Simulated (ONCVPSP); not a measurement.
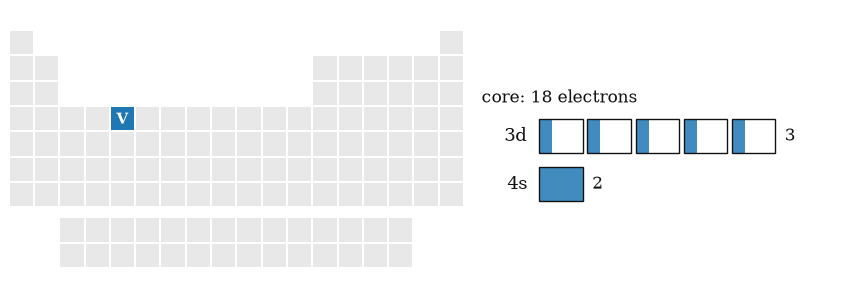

Left, the place of vanadium in the periodic table; right, the valence shells of the reference configuration: a box for each of the 2l + 1 orbitals, shaded by the share of the shell that is filled, with the electron count at the right.

**Pseudopotential generation for V**

- system: vanadium (V, Z = 23), core [Ar], reference valence 3d3 4s2, valence charge 5.
- method: ONCV potential, PW91, scalar-relativistic, made with ONCVPSP 4.0.1

### Input file
```
# ATOM AND REFERENCE CONFIGURATION
# atsym  z   nc   nv     iexc    psfile
  V 23.00    5    2  -109134      upf
#
#   n    l    f
    1    0    2.00
    2    0    2.00
    2    1    6.00
    3    0    2.00
    3    1    6.00
    3    2    3.00
    4    0    2.00
#
# PSEUDOPOTENTIAL AND OPTIMIZATION
# lmax
    2
#
#   l,   rc,      ep,       ncon, nbas, qcut
    0    2.40    0.00    4    8    3.40
    1    2.35    0.13    4    7    4.10
    2    1.65    0.00    4    8    7.50
#
# LOCAL POTENTIAL
# lloc, lpopt,  rc(5),   dvloc0
    4    5    1.50    1.00
#
# VANDERBILT-KLEINMAN-BYLANDER PROJECTORs
# l, nproj, debl
    0    1    2.50
    1    2    0.80
    2    2    1.30
#
# MODEL CORE CHARGE
# icmod, fcfact, rcfact
    3    3.00    1.55
#
# LOG DERIVATIVE ANALYSIS
# epsh1, epsh2, depsh
   -2.00    5.00    0.02
#
# OUTPUT GRID
# rlmax, drl
    6.00    0.01
#
# TEST CONFIGURATIONS
# ncnf
    4
# nvcnf
#   n    l    f
    2
    3    2    3.00
    4    0    1.00
#
    2
    3    2    3.00
    4    0    0.00
#
    2
    3    2    2.00
    4    0    0.00
#
    3
    3    2    3.00
    4    0    0.00
    4    1    2.00
#
```

Launched with:
```bash
oncvpsp.x < V.dat > V.out
```

### Output (extracts)
```
ONCVPSP  (Optimized Norm-Conservinng Vanderbilt PSeudopotential)
scalar-relativistic version 4.0.1

#   n    l    f        energy (Ha)
    1    0    2.00    -1.9720083E+02
    2    0    2.00    -2.2152222E+01
    2    1    6.00    -1.8502050E+01
    3    0    2.00    -2.5812355E+00
    3    1    6.00    -1.6200503E+00
    3    2    3.00    -1.9220512E-01
    4    0    2.00    -1.7445533E-01

Reference configufation results
  iterations    32
  all-electron total energy (Ha)   -9.49285144D+02

Begin loop to  construct optimized pseudo wave functions
and semi-local pseudopoentials for all angular momenta

Calculating optimized projector #   1

 for l=   0

    Fraction of norm inside rc  0.238209
    Optimizing pswf for qcut=   3.40 a_B^-1,  ecut=   5.79 Ha
    Residual kinetic energy error=  6.94D-06 Ha

    Energy error per electron        Cutoff
         Ha          eV             Ha
         0.01000     0.27211        2.01
         0.00100     0.02721        3.32
         0.00010     0.00272        4.39
         0.00001     0.00027        5.86

   Wellstate for l =  1  n =  4
     eigenvalue =   0.1300
     asymptotic potential =   0.6300
     half-point radius =  3.8426

   Wellstate for l =  1  n =  5
     eigenvalue =   0.9300
     asymptotic potential =   1.4300
     half-point radius =  4.5264

Calculating optimized projector #   1

 for l=   1

    Fraction of norm inside rc  0.257898
    Optimizing pswf for qcut=   4.11 a_B^-1,  ecut=   8.44 Ha
    Residual kinetic energy error=  3.39D-04 Ha

    Energy error per electron        Cutoff
         Ha          eV             Ha
         0.01000     0.27211        1.46
         0.00100     0.02721        6.63
         0.00010     0.00272       21.69
         0.00001     0.00027       27.97

Calculating optimized projector #   2

 for l=   1

    Fraction of norm inside rc  0.251272
    Optimizing pswf for qcut=   4.11 a_B^-1,  ecut=   8.44 Ha
    Residual kinetic energy error=  4.76D-03 Ha

    Energy error per electron        Cutoff
         Ha          eV             Ha
         0.01000     0.27211        6.73
         0.00100     0.02721       18.56
         0.00010     0.00272       35.39
         0.00001     0.00027       44.51

   Wellstate for l =  2  n =  4
     eigenvalue =   1.1078
     asymptotic potential =   1.6078
     half-point radius =  2.8198

Calculating optimized projector #   1

 for l=   2

    Fraction of norm inside rc  0.693266
    Optimizing pswf for qcut=   7.49 a_B^-1,  ecut=  28.06 Ha
    Residual kinetic energy error=  6.61D-04 Ha

    Energy error per electron        Cutoff
         Ha          eV             Ha
         0.01000     0.27211       22.57
         0.00100     0.02721       27.18
         0.00010     0.00272       76.68
         0.00001     0.00027       94.62

Calculating optimized projector #   2

 for l=   2

    Fraction of norm inside rc  0.191958
    Optimizing pswf for qcut=   7.49 a_B^-1,  ecut=  28.06 Ha
    Residual kinetic energy error=  2.14D-03 Ha

    Energy error per electron        Cutoff
         Ha          eV             Ha
         0.01000     0.27211       24.45
         0.00100     0.02721       30.98
         0.00010     0.00272       85.18
         0.00001     0.00027      108.49

Construct Vanderbilt / Kleinmman-Bylander projectors

B matrix Hermiticity error, ll=   1
   1   2    3.4130E-05

  Orthonormal projector coefficients -4.3937E+00  1.3803E+00

B matrix Hermiticity error, ll=   2
   1   2    1.2018E-04

  Orthonormal projector coefficients -6.6508E+00 -2.4000E+00

Model core correction analysis
  based on d2Exc/dn_idn_j

d2excae - all-electron derivatives

   -2.342216D-02   -8.918623D-03
   -8.915788D-03   -2.987160D-02

d2excps - pseudofunction derivatives with no core correction

   -6.009438D-02   -1.070088D-02
   -1.069850D-02   -3.094387D-02

rms 2nd derivative error    1.838720E-02

rmatch, rhocmatch    1.7363    0.4477

Teter function model core charge with specified parameters

d2excps - pseudofunction derivatives with core correction

   -4.753891D-02   -8.528659D-03
   -8.525937D-03   -2.852024D-02

rms 2nd derivative error    1.208044E-02

Pseudoatom total energy   -5.983850

Diagnostic tests using Vanderbilt-Kleinman-Bylander pseudopotentials
  1 or more projectors used as specified by nproj input data

   l    rcore       rmatch      e in        delta e   norm test  slope test

   0   2.4127967   2.4860544  -0.1744553  -0.0000002   1.0000007   0.9999951

   1   2.3557479   2.4272735   0.1300000   0.0000023   1.0000987   1.0000987
run_diag: lschvkbbe ERROR   2   2   1  60  9.29999995E-01  7.86999996E-01
   1   2.3557479   2.4272735   0.9300000  -0.1430000   0.0765626   0.1122499

   2   1.6551903   1.7054455  -0.1922051  -0.0000019   1.0000636   1.0000654
   2   1.6551903   1.7054455   1.1077949   0.0000085   1.0001583   1.0001583

 Testing for bound ghosts
   n   l    E NL Schr. Eq   E Basis Diag.   E Cutoff

       0                       -0.826803     31.95  WARNING - GHOST(-)
   1   0       -0.174456       -0.167940     31.95

       1                       -1.128279     39.59  WARNING - GHOST(-)
   2   1       -0.054523       -0.022668     39.59

   3   2       -0.192207       -0.187931    125.71

 Testing for highly-localized positive-energy ghosts
       l    <radius>/rc     E Basis Diag.   E Cutoff

Test configuration 0

   n   l     f        eae           eps        diff
   1   0  2.0000 -197.20083141
   2   0  2.0000  -22.15222214
   2   1  6.0000  -18.50205015
   3   0  2.0000   -2.58123552
   3   1  6.0000   -1.62005033
   3   2  3.0000   -0.19220512   -0.19220704   -1.92D-06
   4   0  2.0000   -0.17445533   -0.17445552   -1.93D-07

    Total energies and differences
      AE_ref= -9.49285144D+02  AE_tst= -9.49285144D+02  dif=  0.00D+00
      PS_ref= -5.98384996D+00  PS_tst= -5.98384996D+00  dif=  1.15D-14
      PSP excitation error= -1.15D-14

Test configuration 1

psatom: WARNING lschvkbb convergence error n,l,iter=   1   0  23
ea(ii),et,emin,emax -2.589952E-01 -2.641019E-01 -2.641019E-01 -2.641019E-01
run_config: WARNING for fully non-local PS atom, stg. 1
 WARNING no output for configuration 2

Test configuration 2

psatom: WARNING lschvkbb convergence error n,l,iter=   1   0  13
ea(ii),et,emin,emax -2.553414E-01 -2.659754E-01 -2.659754E-01 -2.659754E-01
run_config: WARNING for fully non-local PS atom, stg. 1
 WARNING no output for configuration 3

Test configuration 3

psatom: WARNING lschvkbb convergence error n,l,iter=   1   0   6
ea(ii),et,emin,emax -2.065379E-01 -2.223004E-01 -2.223004E-01 -2.223004E-01
run_config: WARNING for fully non-local PS atom, stg. 1
 WARNING no output for configuration 4

Test configuration 4

psatom: WARNING lschvkbb convergence error n,l,iter=   1   0  13
ea(ii),et,emin,emax -2.553414E-01 -2.659754E-01 -2.659754E-01 -2.659754E-01
run_config: WARNING for fully non-local PS atom, stg. 1
 WARNING no output for configuration 5
```

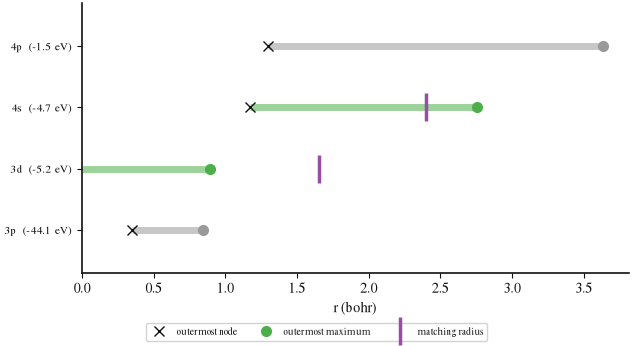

Outer shells of the all-electron reference atom: each bar runs from the outermost node (or the nucleus) to the outermost maximum of u(r); the tick is the radius chosen for the pseudo-wave. Shells without a tick have no pseudo-wave of their own. Levels, nodes and maxima are from ld1.x, scalar-relativistic.

- Radii against the shells: 3d: 1.65 bohr, outside the maximum; 4s: 2.40 bohr, between node and maximum.

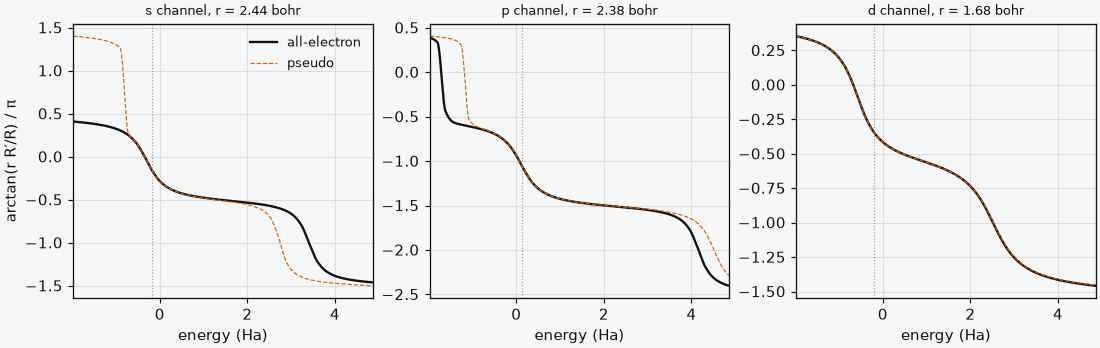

Unwrapped phase arctan(r R′/R) in units of π against energy, all-electron (solid) and pseudo (dashed); the pseudo phase is matched to the all-electron one at the reference energy. Here R(r) is the radial function. A near-vertical step is a level narrower than the spacing of the points behind the curves. The dotted line marks the reference energy of the channel. Not drawn: f: not judged.

- Range over which the phases agree within 0.05 rad: s: between about -0.7 and 1.8 Ha; p: between about -0.9 and 3.3 Ha; d: over the whole range drawn.
- Ghost states: Going away from the reference energies, the phases part by more than π/2 in: s at about 2.8 Ha (above its reference energy, pseudo phase lower); s at about -0.8 Ha (below its reference energy, pseudo phase higher, at the flagged ghost); p at about -1.2 Ha (below its reference energy, pseudo phase higher, at the flagged ghost). Such a step is either a state that only one of the two atoms has or an ordinary level shifted in energy. The separate test gives: GHOST(-) flagged for s at -22.5 eV, p at -30.7 eV; no localised positive-energy state flagged.

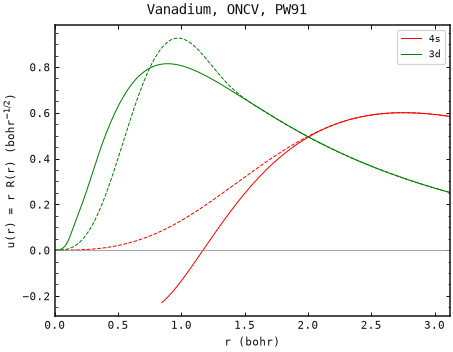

Partial waves u(r) = r R(r), all-electron (solid) and pseudo (dashed). The innermost oscillations of some all-electron curves aren't drawn. Reference configuration 3d3 4s2.

- Matching radii: 4s at 2.40 bohr; 3d at 1.65 bohr. The curves merge smoothly, so the plot gives these only roughly.
- Nodes of the pseudo-waves: 4s has no node; 3d has no node.
- Cutoffs needed: 27 Ha (loose) and 77 Ha (tight), as the cutoffs at which the residual kinetic energy of the hardest occupied pseudo-wave falls to 1 and 0.1 mHa per electron. The potential isn't sound: its ghost test gives GHOST(-) flagged for s at -22.5 eV, p at -30.7 eV; no localised positive-energy state flagged.

### Summary

- outcome: generated, with a ghost state
- cutoffs needed: 27 Ha and 77 Ha (the cutoffs at which the residual kinetic energy of the hardest occupied pseudo-wave falls to 1 and 0.1 mHa per electron)
- ghost test: GHOST(-) flagged for s at -22.5 eV, p at -30.7 eV; no localised positive-energy state flagged
- configuration tests: 4 of 4 tests not solved
- rms error of d²Exc/dni dnj: 18.39 mHa without and 12.08 mHa with the model core
- range over which the phases arctan(r R′/R) at the test radius agree within 0.05 rad (a looser test near the poles than one of phase shifts): s: between about -0.7 and 1.8 Ha; p: between about -0.9 and 3.3 Ha; d: over the whole range computed; f: not judged, local potential alone
- hardware: 1 CPU thread, shared host
- wall time: 9.2 s (CPU time 5.9 s; the host was busy)

### Remarks

The potential has a bound ghost state, so it can't be used as it stands. Warnings of the program, in the generation or the tests: psatom: WARNING lschvkbb convergence error n,l,iter= 1 0 13; psatom: WARNING lschvkbb convergence error n,l,iter= 1 0 23.
